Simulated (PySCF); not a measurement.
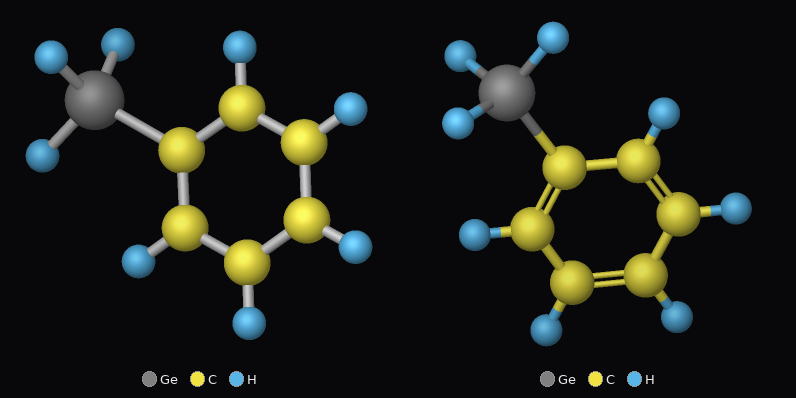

Two views of one molecule.

The computed structure is the end point of a GFN2-xTB optimisation. No frequency run is at hand to confirm it as a minimum.

Give the formula.

Answer. C₆H₈Ge, 15 atoms: 6 carbon, 8 hydrogen and 1 germanium.

What is its SMILES?

Answer. [GeH3][c]1ccccc1

More results for the same structure follow; atom numbers are the same in all pictures, views and colours differ.

### Geometry

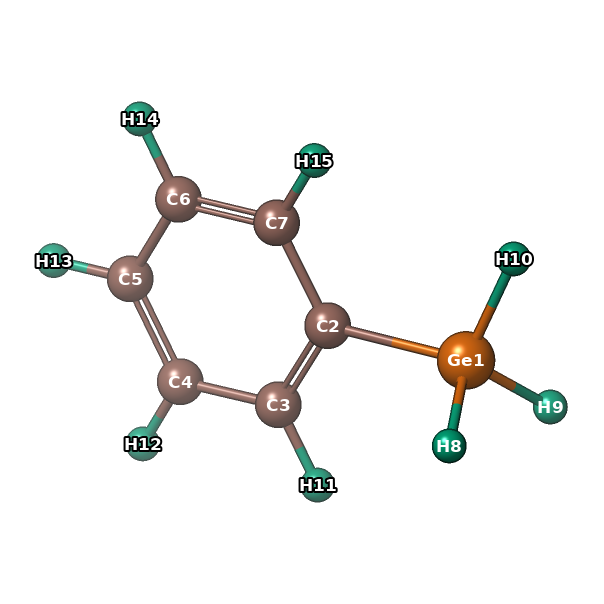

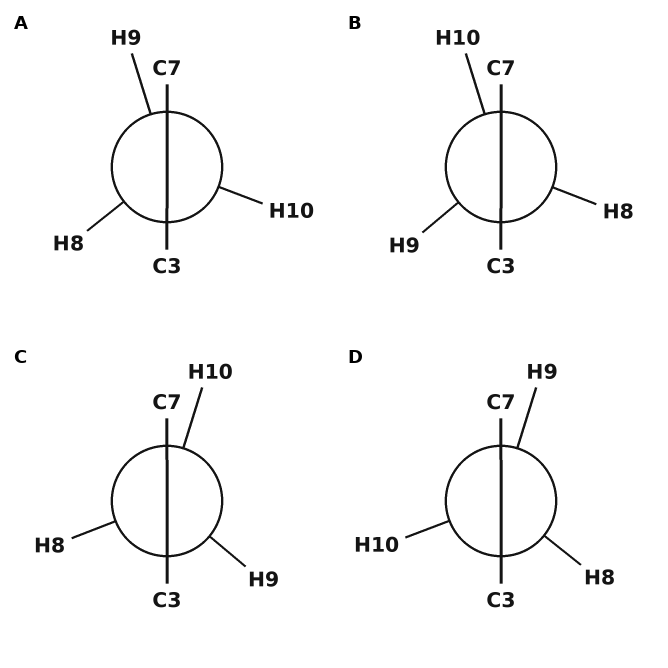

Atoms fade into the background with distance from the viewer. Bonds that would overlap in a projection are set slightly apart. No frequency run is at hand to confirm it as a minimum.

Which Newman projection shows the view along C2–Ge1, with C2 in front?

Answer. B. The torsion angle C3–C2–Ge1–H8 is −69°, synclinal (gauche).

### Dipole moment

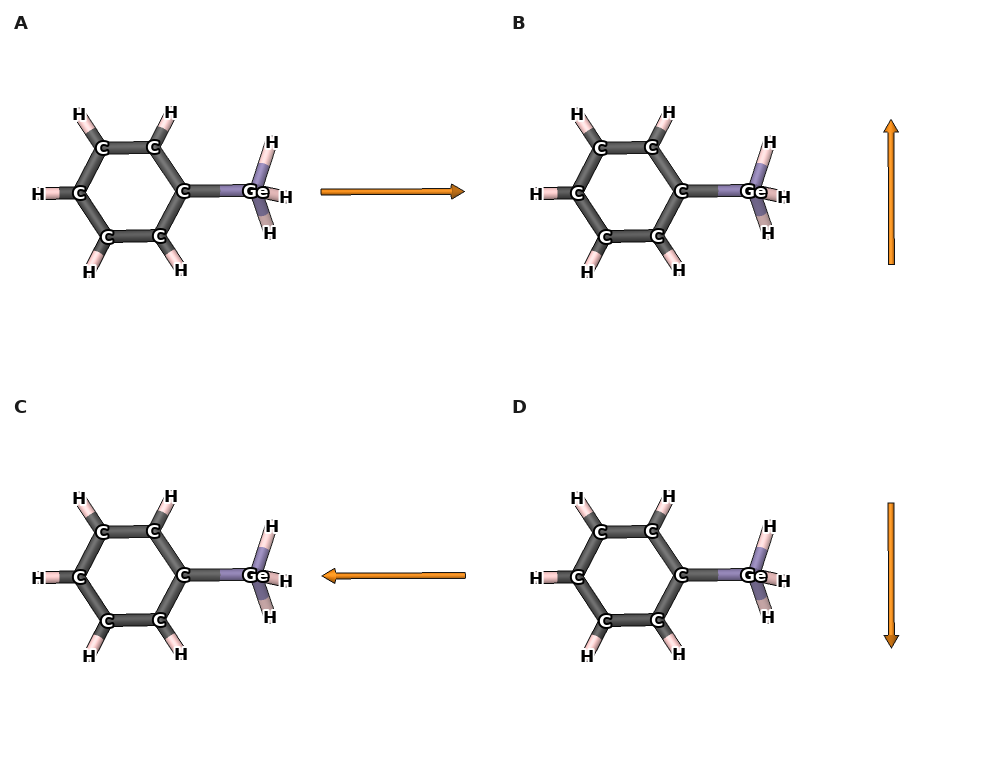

The same molecule four times, each with an arrow. No frequency run is at hand to confirm it as a minimum. Properties computed with PBE0/pcSseg-1, gas phase (PySCF 2.14.0).

Which arrow points along the dipole moment, from the negative to the positive end?

Answer. C. The dipole moment is 0.75 D.

### Charges

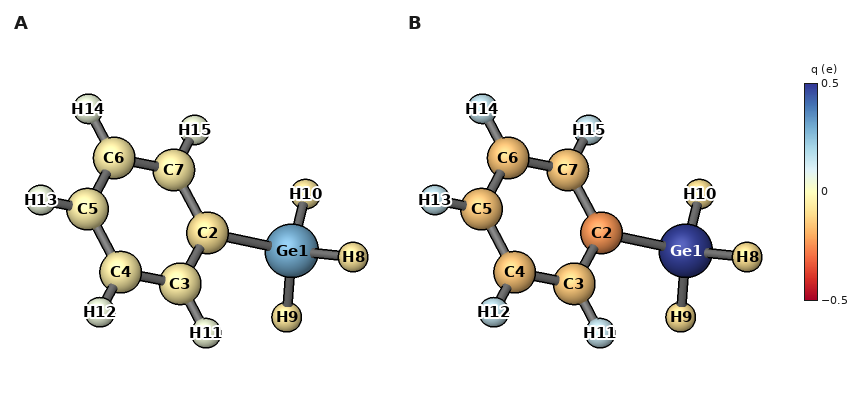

Atomic charges of one calculation by 2 schemes, on one colour scale. No frequency run is at hand to confirm it as a minimum. Computed with PBE0/pcSseg-1 (PySCF 2.14.0).

The schemes are Hirshfeld, IAO. Which panel shows which?

Answer. A Hirshfeld, B IAO.

List the charges (e), one line for each set of equivalent atoms.

| atom | Hirshfeld | IAO |
| --- | --- | --- |
| Ge1 | 0.30 | 0.48 |
| C2 | −0.09 | −0.23 |
| C3 | −0.05 | −0.14 |
| C4 | −0.05 | −0.15 |
| C5 | −0.04 | −0.15 |
| C6 | −0.05 | −0.15 |
| C7 | −0.05 | −0.14 |
| H8 | −0.07 | −0.09 |
| H9 | −0.07 | −0.09 |
| H10 | −0.07 | −0.09 |
| H11 | 0.05 | 0.14 |
| H12 | 0.05 | 0.15 |
| H13 | 0.05 | 0.15 |
| H14 | 0.05 | 0.15 |
| H15 | 0.05 | 0.15 |

### Bond orders

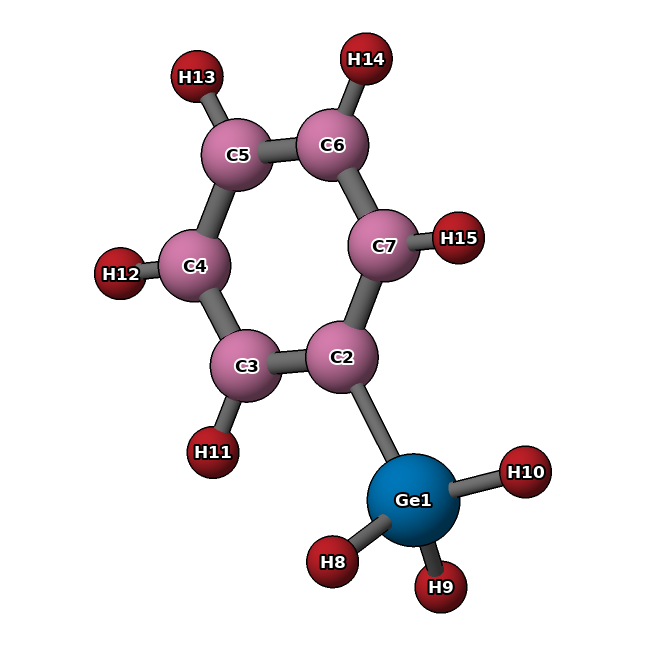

The thickness of each stick grows with its Mayer bond order. No frequency run is at hand to confirm it as a minimum. Computed with PBE0/pcSseg-1 (PySCF 2.14.0).

List the Mayer bond orders of Ge1–C2, C2–C3, C2–C7, C3–C4, C4–C5, C5–C6, C6–C7 (bonds between heavy atoms, one of each equivalent set).

| bond | Mayer order | length (Å) |
| --- | --- | --- |
| Ge1–C2 | 0.85 | 1.952 |
| C2–C3 | 1.40 | 1.390 |
| C2–C7 | 1.40 | 1.389 |
| C3–C4 | 1.45 | 1.382 |
| C4–C5 | 1.43 | 1.385 |
| C5–C6 | 1.44 | 1.384 |
| C6–C7 | 1.44 | 1.384 |

The geometry is semi-empirical. Around Ge such bond lengths and angles can be off by a tenth of an ångström or more and by several degrees, and values that hang on the shape move with them.

Timing: the PBE0/pcSseg-1 NMR shielding run behind this (15 atoms in its input) took 19 s of wall time on one thread (processor not recorded).
